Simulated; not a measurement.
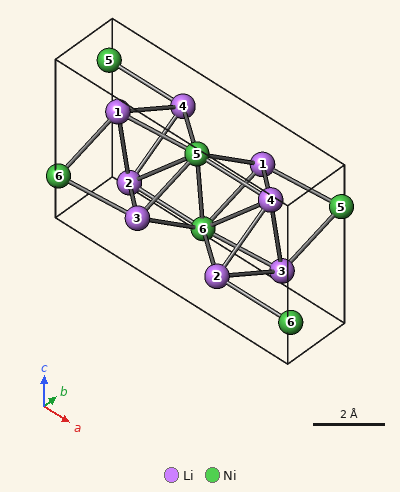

Fig. 1: The input geometry (ball-and-stick view of the cell 2 times as large as that of the calculation, set on its symmetry axes, seen slightly off an axis; atoms are numbered from 1 in the order of the input).

## Li$_{2}$Ni: single-point calculation

Li$_{2}$Ni (6 atoms in the cell), set up with DFT, PBE, plane waves, PAW.

The structure was made by swapping elements on the sites of another compound; it need not be a known phase.

The input:
```yaml
crystal:
  lattice:
    - [3.9730783941, -2.3805285991, 0.0044090523]
    - [3.9730783941, 2.3805285991, 0.0044090523]
    - [-2.1694922107, 0.0, 4.143859594]
  atoms:
    - { symbol: Li, position: [0.7715147316, 0.57114901, 0.724750845] }
    - { symbol: Li, position: [0.57114901, 0.7715147316, 0.224750845] }
    - { symbol: Li, position: [0.2284852684, 0.42885099, 0.275249155] }
    - { symbol: Li, position: [0.42885099, 0.2284852684, 0.775249155] }
    - { symbol: Ni, position: [0.0537354952, 0.9462645048, 0.75] }
    - { symbol: Ni, position: [0.9462645048, 0.0537354952, 0.25] }
basis:
  ecutwfc: 420
kpoints:
  mp_grid: { grid: [10, 10, 10], shift: [0.5, 0.5, 0.5] }
hamiltonian:
  xc: pbe
scf:
  occupations: { method: gaussian, width: 0.1 }
  algorithm: direct_min
  n_extra_bands: 32
output:
  forces: true
  eigenvalues: true
  stress: true
```

Hardware: 1 thread of Arm Neoverse V1, 24 GiB of memory available, shared host.

Run as:
```bash
dft run input.yaml --threads 1 --pin off --max-ram 2560MiB --backend cpu --events-out ev --progress --plain --runs-dir out
```

What the program printed:
```
scf.n_extra_bands = 32 over 24 filled bands (N_el = 48.0): the run solves 56 bands
Engine: dft, aarch64-unknown-linux-gnu
Pseudopotentials: kind: paw
Pseudopotential: Li, paw, valence charge 3, recommended cutoff 420 eV (normal), Li.paw
Pseudopotential: Ni, paw, valence charge 18, recommended cutoff 420 eV (normal), Ni.paw
Functional definition: PBE
  parameter kappa = 0.804
  parameter beta = 0.06672455060314922
  exchange = pbe_x(kappa = kappa, mu = beta*pi^2/3)
  correlation = pbe_c(beta = beta)
Error: memory limit exceeded: the `scf loop` phase needs 3.84 GiB against the run's memory maximum of 2.50 GiB; largest carriers: free-energy minimisation 3.10 GiB, wavefunctions 0.35 GiB, unmodelled-tail allowance 0.28 GiB, ion tables 0.03 GiB, plane-wave basis 0.03 GiB; this run sums exchange and correlation above basis.xc_grid: 1 (its plan line states the level, which a resume's fixed deck keeps): xc box scratch, where this phase holds it, is freed by typing basis.xc_grid: 1 where that is served, the dense box, on which forces and the stress change with where the atoms sit on the grid; above 1 it holds sets of fields, each of the dense FFT grid's size, one where xc_sum_sets_ram_shed is told, and more where that grid is small for the threads, which a lower --threads can ease, or where more sets divide its points along the first axis more evenly among the threads; basis.xc_grid: 2 can take less where it holds more than four sets; beside a kernel that the sum folds it holds no such fields, which stand under nonlocal-correlation fold; on files that bring a core charge a lower level frees more under converged xc re-evaluation or converged xc re-evaluation excess, where this phase holds it, and far more under ion tables or, behind the SCF, source scf tables, which hold that charge on the exchange–correlation grid, the cube of the level in points for each point of the dense grid (where the key is left out runs that use forces, runs that use the stress, dielectric runs by a finite field, finite-displacement phonons, runs of phonons.displacement_patterns under a GGA or a meta-GGA, phonons by method: dfpt, dielectric runs by the response, runs on support functions, runs on PAW files under a meta-GGA or a hybrid on one, runs at kind: all_electron or under a hybrid on a GGA, runs under a text's formulas of a gradient, and runs on PAW files that evaluate rPW86 or Becke's exchange or LYP's correlation can take a finer level, which can go by the root key accuracy; a number is taken as typed; a frozen pass over a finer state takes that state's level too); a lower level also moves a phonon response's frequencies, a U that a linear-response series measures and a field's Born charges, by the response (dielectric, § Limitations, in the input reference) or by a finite field; with basis.ecutrho_ratio left out a phonons.method: dfpt run under a GGA can take a denser grid at level 1, and more memory; under checkpoint.post_process_only, output.atomic_orbital_hamiltonian's pass stands at its saved state's level: that level is lowered only in the run that saves the state, and a lower --threads takes less chiefly on a dense grid that is small for the threads; wavefunction blocks cannot be spilled: direct minimisation (scf.algorithm: direct_min) keeps further sets of wavefunction blocks in memory
with nothing else changed it takes a maximum of at least 3.85 GiB, with nothing to spare, and 4.23 GiB leaves up to a tenth: --max-ram 4.23GiB where that set the maximum, else more of the term that did, and with no share typed, where 4.23 GiB is over 0.88 of the host's memory or its container's limit, a share of 0.88 or more that holds the maximum too (--max-ram-frac F), where one does; The budget is ten elevenths of this run's memory maximum, which was set by `override`, `--max-ram`. Only more of that lifts it, as far as the next of its terms, where there is one: `probe`, the memory found free on the host or within its container's limit (plus what this process already holds); `hard-limit-fraction`, `--max-ram-frac`'s share of the host's memory or its container's limit, at most the whole. Or run on fewer --threads (every phase holds memory for each worker), or reduce the deck (k-points, bands, cutoff, basis.xc_grid; a resume cannot: its deck is fixed); --dry-run prints the memory plan (there is none under scf.eigensolver.kind: dense, nor of a phonons: deck that is refused for the q-mesh of its integrals; under relax.cell it leaves out what runs after the relaxation; the manual's page Python interface lists what else it leaves out, under The engine at run.memory_plan())
```

What the run reported:

```json
{"quantity": "outcome", "value": "refused by the program"}
{"quantity": "space group (tolerance 0.01 Å)", "value": "C2/c (15)"}
```

Diagnosis:

Settings chosen away from the usual ones: kpoints.mp_grid.shift set to [0.5, 0.5, 0.5]; scf.algorithm set to direct_min; scf.n_extra_bands set to 32. The program refused the input: “memory limit exceeded: the `scf loop` phase needs 3.84 GiB against the run's memory maximum of 2.50 GiB; largest carriers: free-energy minimisation 3.10 GiB, wavefunctions 0.35 GiB, unmodelled-tail allowance 0.28 GiB, ion tables 0.03 GiB, plane-wave basis 0.03 GiB …”

The run behind this (6 atoms in its input) lasted 0.92 s of wall time on one thread of Arm Neoverse V1. The machine was shared, so the time is rough. The program was a development build.
